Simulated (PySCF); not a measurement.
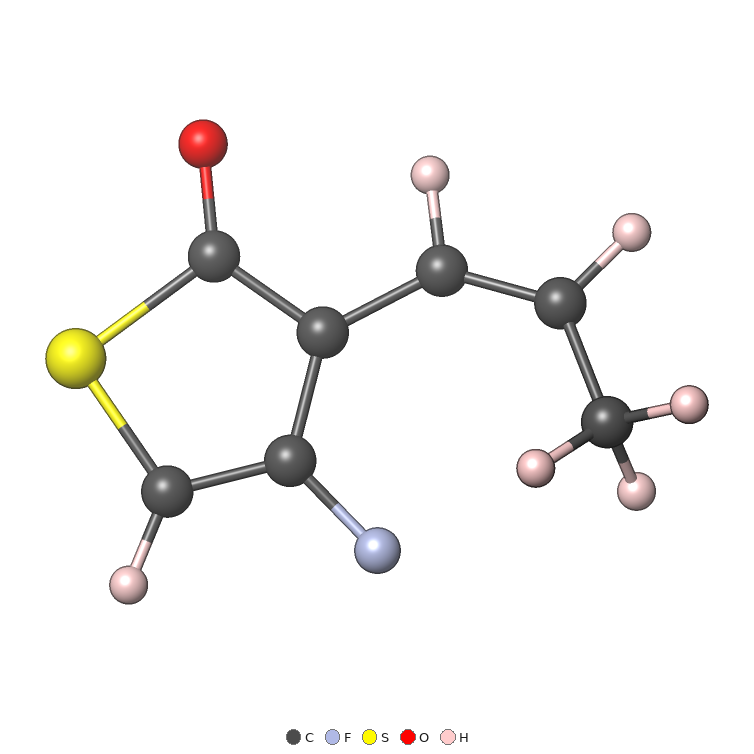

A ball-and-stick model of a molecule.

Charge −1, singlet. The geometry was computed by an optimisation with PBE0-D3(BJ)/def2-SVP. No frequency run is at hand to confirm it as a minimum.

Give the formula.

C7H6FOS(-), 16 atoms: 7 carbon, 6 hydrogen, 1 fluorine, 1 oxygen and 1 sulfur.

Name some functional groups or characteristic bonds that it holds.

Among them: alkene, C–F bond.

More results for the same structure follow; atom numbers are the same in all pictures, views and colours differ.

### Geometry

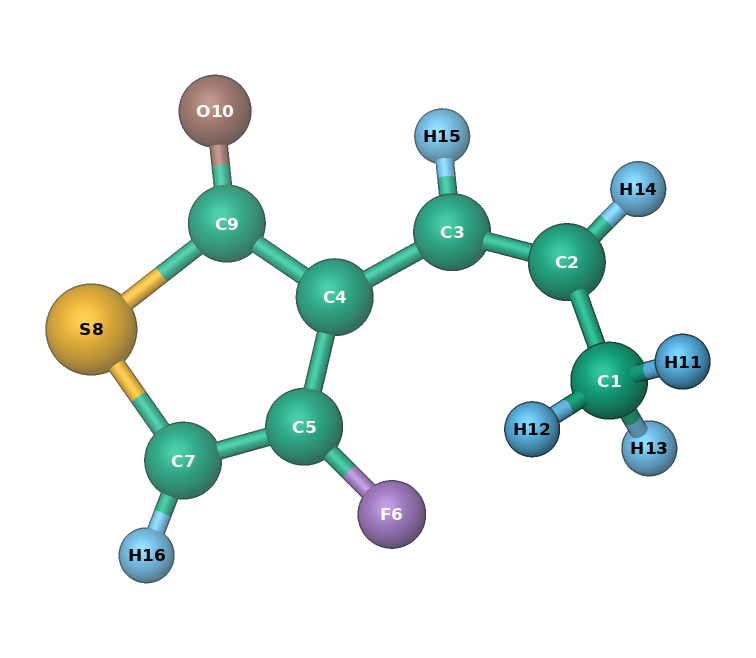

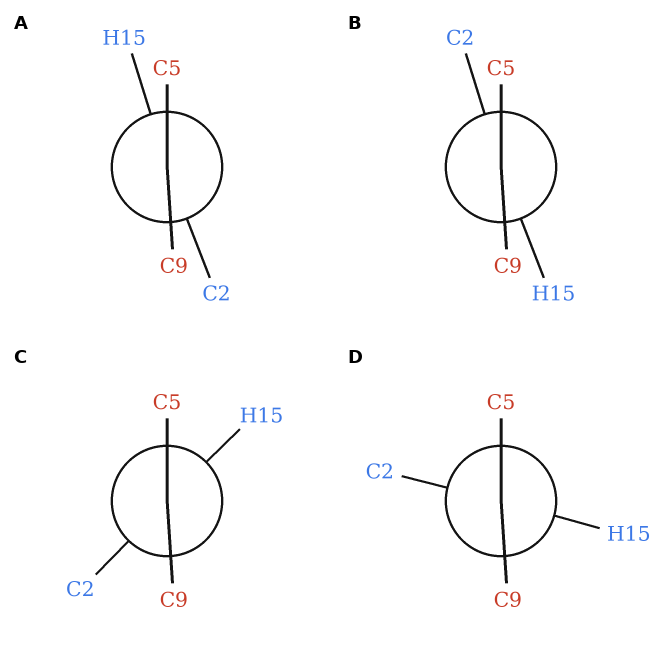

Depth is shown by fading: the farther an atom, the more it takes the colour of the background. Bonds that would overlap in a projection are set slightly apart. No frequency run is at hand to confirm it as a minimum.

Which Newman projection shows the view along C4–C3, with C4 in front?

B. The torsion angle C5–C4–C3–C2 is −16°, synperiplanar.

### Electronic properties

No frequency run is at hand to confirm it as a minimum. Method: CAM-B3LYP/def2-SVPD in dimethylsulfoxide (IEF-PCM) (PySCF 2.14.0). Excitations: vertical, linear response.

What does the calculation give?

- HOMO energy (Kohn–Sham orbital): −5.74 eV
- mean static polarisability: 178.9 bohr³
- lowest vertical singlet excitation: 4.25 eV
- its oscillator strength: 0.048
- brightest of the 6 lowest singlets: 4.40 eV
- its oscillator strength: 0.36

### NMR shielding

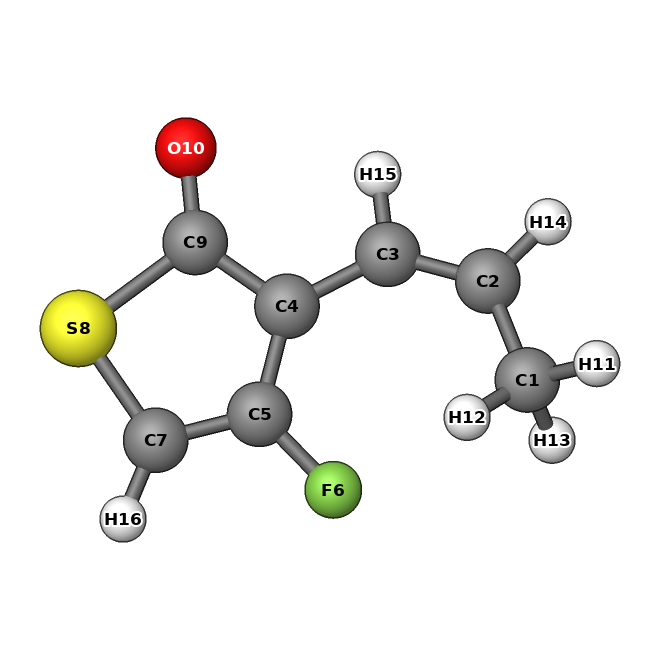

No frequency run is at hand to confirm it as a minimum. Properties computed with GIAO PBE0/pcSseg-1 NMR shielding, non-relativistic, IEF-PCM dimethylsulfoxide (PySCF 2.14.0). Principal shieldings σ11 ≤ σ22 ≤ σ33, span Ω = σ33 − σ11, skew κ = 3(σiso − σ22)/Ω.

Give the shielding tensors of the F atoms.

| atom | σ11 | σ22 | σ33 | σiso | Ω | κ |
| --- | --- | --- | --- | --- | --- | --- |
| F6 | 218.4 | 304.0 | 386.3 | 302.9 | 167.8 | −0.02 |

Shieldings and span in ppm.

### Quadrupole coupling

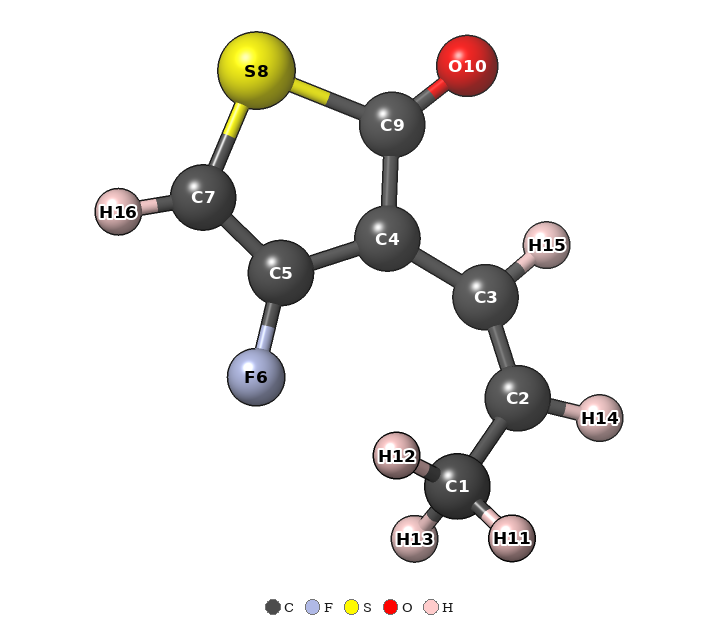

No frequency run is at hand to confirm it as a minimum. Electric field gradients from the ground-state density, PBE0/pcSseg-1 in cyclohexane (IEF-PCM) (PySCF 2.14.0), non-relativistic apart from any core potentials.

Give the largest field-gradient component, the quadrupole coupling constant and the asymmetry for 33S at S8 (Q = −67.81 mb), 17O at O10 (Q = −25.6 mb).

```tsv
atom	V_zz (a.u.)	e²qQ/h (MHz)	η
S8	−1.965	31.3	0.99
O10	−1.131	6.80	0.73
```

### Charges

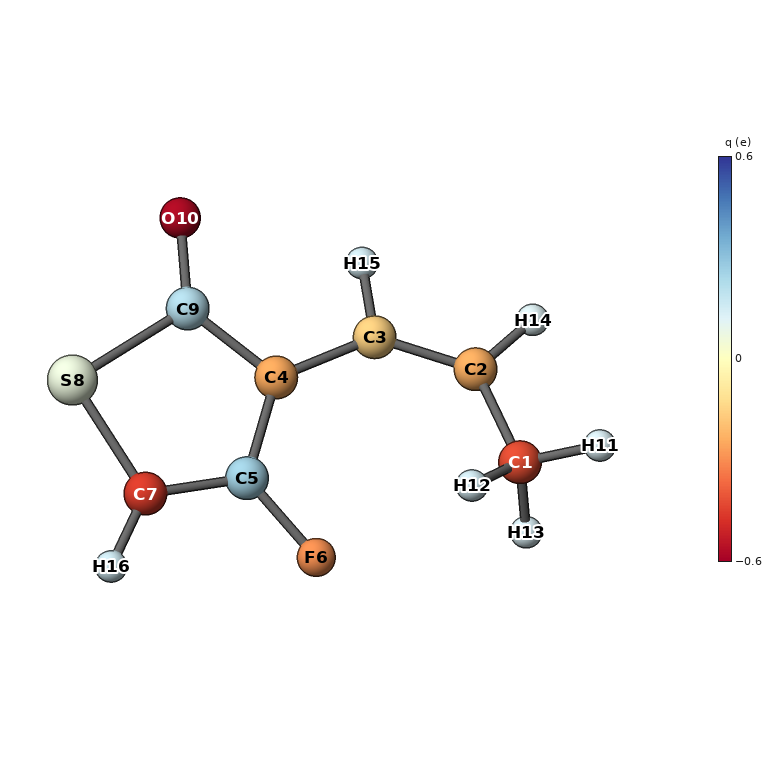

Atoms are coloured by their IAO charges. No frequency run is at hand to confirm it as a minimum. Method: PBE0/pcSseg-1 in cyclohexane (IEF-PCM) (PySCF 2.14.0).

List the IAO charges.

```tsv
atom	value (e)
C1	−0.42
C2	−0.23
C3	−0.15
C4	−0.24
C5	0.25
F6	−0.29
C7	−0.45
S8	0.07
C9	0.21
O10	−0.57
H11	0.12
H12	0.14
H13	0.13
H14	0.12
H15	0.14
H16	0.15
```

Wall times with 16 atoms in the input: PBE0/pcSseg-1 NMR shielding (2 runs), 41 to 50 s each; TDDFT CAM-B3LYP/def2-SVPD, 72 s; PBE0-D3(BJ)/def2-SVP geometry optimisation, 3.1 min. They ran on one thread (processor not recorded). Each time covers all that its run computed.
